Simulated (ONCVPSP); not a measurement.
## No: pseudopotential generation (part 2 of 2)

Continued. System: nobelium (No, Z = 102), core [Xe] 4f14 5d10, reference valence 5f14 6s2 6p6 7s1 (an ion of charge +1), valence charge 24. Method: ONCV potential, LDA (Perdew-Wang 92), fully relativistic, made with ONCVPSP 4.0.1.

Output (extracts), continued:
```
   n   l kap    f        eae           eps        diff
   1   0  -1  2.0000-5508.65057474
   2   0  -1  2.0000-1071.75598090
   2   1  -2  4.0000 -797.60410169
   2   1   1  2.0000-1036.21797137
   3   0  -1  2.0000 -279.08767823
   3   1  -2  4.0000 -206.60022411
   3   1   1  2.0000 -263.05925641
   3   2  -3  6.0000 -171.87022947
   3   2   2  4.0000 -182.52302876
   4   0  -1  2.0000  -75.21421794
   4   1  -2  4.0000  -52.33871188
   4   1   1  2.0000  -67.81137627
   4   2  -3  6.0000  -38.28421420
   4   2   2  4.0000  -40.99079952
   4   3  -4  8.0000  -22.55312612
   4   3   3  6.0000  -23.31408943
   5   0  -1  2.0000  -17.58072392
   5   1  -2  4.0000  -10.39582831
   5   1   1  2.0000  -14.49684834
   5   2  -3  6.0000   -5.37655924
   5   2   2  4.0000   -5.97591601
   5   3  -4  8.0000   -0.43510499   -0.43515190   -4.69E-05
   5   3   3  6.0000   -0.52110925   -0.52078300    3.26E-04
   6   0  -1  2.0000   -2.60981653   -2.60981538    1.16E-06
   6   1  -2  4.0000   -1.08169627   -1.08169481    1.47E-06
   6   1   1  2.0000   -1.69305953   -1.69305796    1.58E-06
   7   0  -1  1.0000   -0.37241335   -0.37241102    2.34E-06

    Total energies and differences
      AE_ref= -3.67938698E+04  AE_tst= -3.67938698E+04  dif=  0.00E+00
      PS_ref= -2.05816186E+02  PS_tst= -2.05816186E+02  dif= -1.14E-13
      PSP excitation error=  1.14E-13

Test configuration 1

   n   l kap    f        eae           eps        diff
   1   0  -1  2.0000-5508.38965029
   2   0  -1  2.0000-1071.49631466
   2   1  -2  4.0000 -797.34451588
   2   1   1  2.0000-1035.95809646
   3   0  -1  2.0000 -278.82894542
   3   1  -2  4.0000 -206.34152468
   3   1   1  2.0000 -262.80046350
   3   2  -3  6.0000 -171.61150899
   3   2   2  4.0000 -182.26427061
   4   0  -1  2.0000  -74.95538600
   4   1  -2  4.0000  -52.07984831
   4   1   1  2.0000  -67.55254276
   4   2  -3  6.0000  -38.02536045
   4   2   2  4.0000  -40.73194984
   4   3  -4  8.0000  -22.29436857
   4   3   3  6.0000  -23.05533773
   5   0  -1  2.0000  -17.32175813
   5   1  -2  4.0000  -10.13657957
   5   1   1  2.0000  -14.23783809
   5   2  -3  6.0000   -5.11696147
   5   2   2  4.0000   -5.71643450
   5   3  -4  8.0000   -0.17507368   -0.17496259    1.11E-04
   5   3   3  6.0000   -0.26090916   -0.26039568    5.13E-04
   6   0  -1  2.0000   -2.34809379   -2.34845231   -3.59E-04
   6   1  -2  4.0000   -0.82160055   -0.82187418   -2.74E-04
   6   1   1  2.0000   -1.43134621   -1.43158072   -2.35E-04
   7   0  -1  2.0000   -0.16041027   -0.16041760   -7.33E-06

    Total energies and differences
      AE_ref= -3.67938698E+04  AE_tst= -3.67941340E+04  dif= -2.64E-01
      PS_ref= -2.05816186E+02  PS_tst= -2.06080323E+02  dif= -2.64E-01
      PSP excitation error= -1.12E-05

Test configuration 2

   n   l kap    f        eae           eps        diff
   1   0  -1  2.0000-5508.95038994
   2   0  -1  2.0000-1072.05367442
   2   1  -2  4.0000 -797.90165707
   2   1   1  2.0000-1036.51600683
   3   0  -1  2.0000 -279.38383651
   3   1  -2  4.0000 -206.89632552
   3   1   1  2.0000 -263.35551306
   3   2  -3  6.0000 -172.16636475
   3   2   2  4.0000 -182.81922590
   4   0  -1  2.0000  -75.51051765
   4   1  -2  4.0000  -52.63505538
   4   1   1  2.0000  -68.10767884
   4   2  -3  6.0000  -38.58054018
   4   2   2  4.0000  -41.28712114
   4   3  -4  8.0000  -22.84929809
   4   3   3  6.0000  -23.61025287
   5   0  -1  2.0000  -17.87717552
   5   1  -2  4.0000  -10.69269652
   5   1   1  2.0000  -14.79336569
   5   2  -3  6.0000   -5.67393347
   5   2   2  4.0000   -6.27312168
   5   3  -4  8.0000   -0.73273553   -0.73303344   -2.98E-04
   5   3   3  6.0000   -0.81902445   -0.81899962    2.48E-05
   6   0  -1  2.0000   -2.90999460   -2.90946239    5.32E-04
   6   1  -2  4.0000   -1.37800103   -1.37755540    4.46E-04
   6   1   1  2.0000   -1.99284523   -1.99244769    3.98E-04
   7   0  -1  0.0000   -0.59907469   -0.59907469    0.00E+00

    Total energies and differences
      AE_ref= -3.67938698E+04  AE_tst= -3.67933837E+04  dif=  4.86E-01
      PS_ref= -2.05816186E+02  PS_tst= -2.05330017E+02  dif=  4.86E-01
      PSP excitation error=  1.77E-05

Test configuration 3

   n   l kap    f        eae           eps        diff
   1   0  -1  2.0000-5509.55520833
   2   0  -1  2.0000-1072.66847120
   2   1  -2  4.0000 -798.51688362
   2   1   1  2.0000-1037.12843626
   3   0  -1  2.0000 -280.00842373
   3   1  -2  4.0000 -207.52119109
   3   1   1  2.0000 -263.97941877
   3   2  -3  6.0000 -172.79095492
   3   2   2  4.0000 -183.44340172
   4   0  -1  2.0000  -76.13399895
   4   1  -2  4.0000  -53.25807831
   4   1   1  2.0000  -68.73112932
   4   2  -3  6.0000  -39.20362337
   4   2   2  4.0000  -41.91027885
   4   3  -4  8.0000  -23.47343110
   4   3   3  6.0000  -24.23446035
   5   0  -1  2.0000  -18.49776495
   5   1  -2  4.0000  -11.30848533
   5   1   1  2.0000  -15.41321947
   5   2  -3  6.0000   -6.28296625
   5   2   2  4.0000   -6.88439636
   5   3  -4  7.4286   -1.30455846   -1.30187817    2.68E-03
   5   3   3  5.5714   -1.39540078   -1.39233980    3.06E-03
   6   0  -1  2.0000   -3.46402922   -3.46955296   -5.52E-03
   6   1  -2  4.0000   -1.87375871   -1.87630397   -2.55E-03
   6   1   1  2.0000   -2.52815820   -2.52885566   -6.97E-04
   7   0  -1  0.0000   -0.93065240   -0.93065240    0.00E+00

    Total energies and differences
      AE_ref= -3.67938698E+04  AE_tst= -3.67923324E+04  dif=  1.54E+00
      PS_ref= -2.05816186E+02  PS_tst= -2.04279997E+02  dif=  1.54E+00
      PSP excitation error=  1.24E-03

Test configuration 4

   n   l kap    f        eae           eps        diff
   1   0  -1  2.0000-5508.52698318
   2   0  -1  2.0000-1071.63190598
   2   1  -2  4.0000 -797.47995729
   2   1   1  2.0000-1036.09387965
   3   0  -1  2.0000 -278.96341641
   3   1  -2  4.0000 -206.47595295
   3   1   1  2.0000 -262.93499459
   3   2  -3  6.0000 -171.74596147
   3   2   2  4.0000 -182.39876507
   4   0  -1  2.0000  -75.09009660
   4   1  -2  4.0000  -52.21461080
   4   1   1  2.0000  -67.68724977
   4   2  -3  6.0000  -38.16011133
   4   2   2  4.0000  -40.86669097
   4   3  -4  8.0000  -22.42898936
   4   3   3  6.0000  -23.18994849
   5   0  -1  2.0000  -17.45672279
   5   1  -2  4.0000  -10.27194147
   5   1   1  2.0000  -14.37286384
   5   2  -3  6.0000   -5.25281112
   5   2   2  4.0000   -5.85211959
   5   3  -4  8.0000   -0.31148448   -0.31156008   -7.56E-05
   5   3   3  6.0000   -0.39756156   -0.39729931    2.62E-04
   6   0  -1  2.0000   -2.48709739   -2.48684490    2.52E-04
   6   1  -2  4.0000   -0.95749877   -0.95715080    3.48E-04
   6   1   1  2.0000   -1.57017919   -1.56985604    3.23E-04
   7   0  -1  0.0000   -0.24263183   -0.59907469   -3.56E-01
   7   1  -2  1.3333   -0.07702106   -0.07701632    4.74E-06
   7   1   1  0.6667   -0.11294556   -0.11295591   -1.04E-05

    Total energies and differences
      AE_ref= -3.67938698E+04  AE_tst= -3.67938548E+04  dif=  1.51E-02
      PS_ref= -2.05816186E+02  PS_tst= -2.05801127E+02  dif=  1.51E-02
      PSP excitation error= -4.84E-06
```

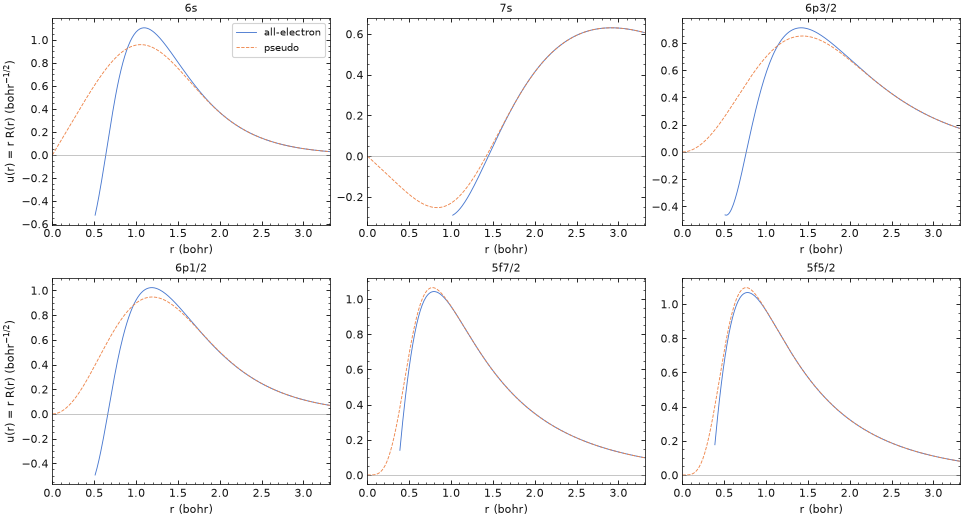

**Figure 1.** Partial waves u(r) = r R(r), all-electron (solid) and pseudo (dashed). The innermost oscillations of some all-electron curves aren't drawn. Reference configuration 5f14 6s2 6p6 7s1.

- Matching radii: 6s at 2.30 bohr; 7s at 2.30 bohr; 6p3/2 at 2.55 bohr; 6p1/2 at 2.55 bohr; 5f7/2 at 1.15 bohr; 5f5/2 at 1.15 bohr. The curves merge smoothly, so the plot gives these only roughly.
- Nodes of the pseudo-waves: 6s has no node; 7s has a node at about 1.4 bohr; 6p3/2 has no node; 6p1/2 has no node; 5f7/2 has no node; 5f5/2 has no node. A node in 7s is expected, since a lower shell of the same l is also in the valence and the two must stay orthogonal. The potential isn't sound: its ghost test gives GHOST(-) flagged for s at -383.7 eV, p3/2 at -210.7 eV, d5/2 at -84.9 eV, p1/2 at -102.3 eV, d3/2 at -74.9 eV; no localised positive-energy state flagged.

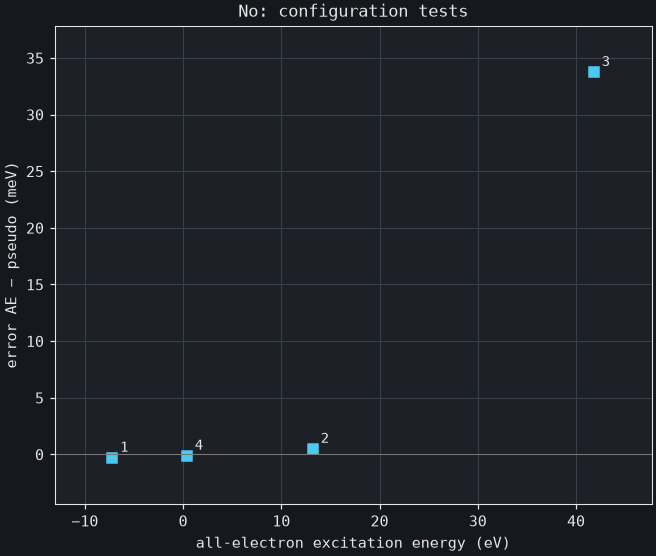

**Figure 2.** Errors, all-electron minus pseudo, of the energies of valence configurations relative to the unpolarised reference 5f14 6s2 6p6 7s1. Points: 1 = 5f14 6s2 6p6 7s2; 2 = 5f14 6s2 6p6 7s0; 3 = 5f13 6s2 6p6 7s0; 4 = 5f14 6s2 6p6 7s0 7p2.

- Worst configuration: 5f13 6s2 6p6 7s0 (charge +3): the error is +34 meV on an all-electron energy of +41.84 eV relative to the reference, or 0.081 %.
- Errors in meV: 5f14 6s2 6p6 7s2: -0.3; 5f14 6s2 6p6 7s0: +0.5; 5f13 6s2 6p6 7s0: +34; 5f14 6s2 6p6 7s0 7p2: -0.1.
- Configurations within 10 meV and within 50 meV: 3 and 4 of 4.

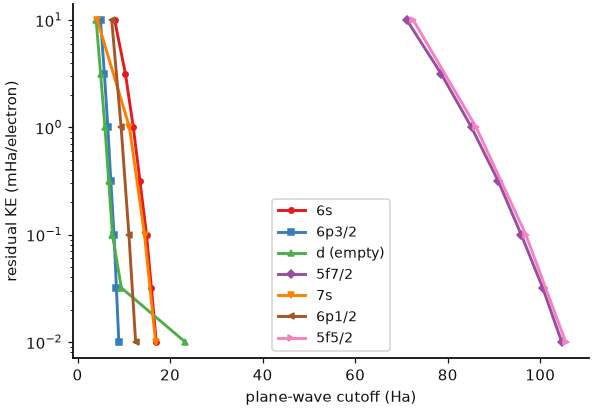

**Figure 3.** Residual kinetic energy of the pseudo-waves (the first of each channel, and further valence shells) beyond the plane-wave cutoff, as the generator prints it.

- Cutoffs for 1 mHa per electron: 5f5/2: 86 Ha; 5f7/2: 85 Ha; 6s: 12 Ha; 7s: 11 Ha; 6p1/2: 9.4 Ha; 6p3/2: 6.5 Ha; d (empty): 5.9 Ha.
- Cutoffs for the occupied states: 86 Ha for 1 mHa and 97 Ha for 0.1 mHa per electron. The first is set by 5f5/2.

Results in brief:

- outcome: generated, with a ghost state
- cutoffs needed: 86 Ha and 97 Ha (the cutoffs at which the residual kinetic energy of the hardest occupied pseudo-wave falls to 1 and 0.1 mHa per electron)
- ghost test: GHOST(-) flagged for s at -383.7 eV, p3/2 at -210.7 eV, d5/2 at -84.9 eV, p1/2 at -102.3 eV, d3/2 at -74.9 eV; no localised positive-energy state flagged
- largest excitation error: +34 meV (all-electron minus pseudo) for 5f13 6s2 6p6 7s0, out of 4 test configurations
- range over which the phases arctan(r R′/R) at the test radius agree within 0.05 rad (a looser test near the poles than one of phase shifts): s: over the whole range computed; p3/2: up to about 3.8 Ha; d5/2: between about -3.1 and 2.8 Ha; d3/2: between about -2.6 and 2.8 Ha; f7/2: over the whole range computed; f5/2: over the whole range computed; p1/2: not judged, the stored energies step over a narrow level
- wall time: 12 s

Notes:

The potential has a bound ghost state, so it can't be used as it stands. Warnings of the program, in the generation or the tests: wellstate: moderately localized bound state found for n= 6 l= 2; wellstate: negative energy specified for n= 7 l= 1.
